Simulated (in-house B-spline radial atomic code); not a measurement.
The U⁷³⁺ ion in the configuration [Ne] 3s2 3p5 3d1 7s1 (open shells shared over both j by 2j + 1). Theory: Dirac-Hartree-Fock, average of configuration, Fermi nucleus, basis-set limit (computed with an in-house B-spline radial code).

```
Z = 92
electrons = 19.0
configuration = [Ne] 3s2 3p5 3d1 7s1
hamiltonian = dirac
method = hf
spin_polarised = False
nucleus = fermi
rms_radius = 5.8571
mass_number = 238
atomic_mass = 238.050786936
speed_of_light = 137.035999084
```

Wanted: the radial probability densities P² (large components) of 7s and 3d3/2.

3d3/2: outer maximum at 0.104 bohr, ⟨r⟩ = 0.123 bohr, 0 nodes, eigenvalue −9349 eV; 7s: outer maximum at 0.982 bohr, ⟨r⟩ = 0.886 bohr, 6 nodes, eigenvalue −1703 eV.

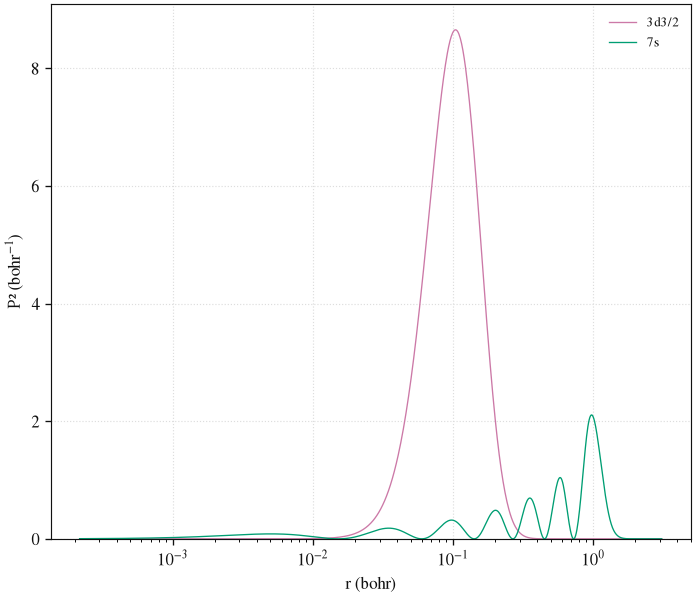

Cost: the calculation behind this took 0.38 s of wall time on one thread (processor not recorded).
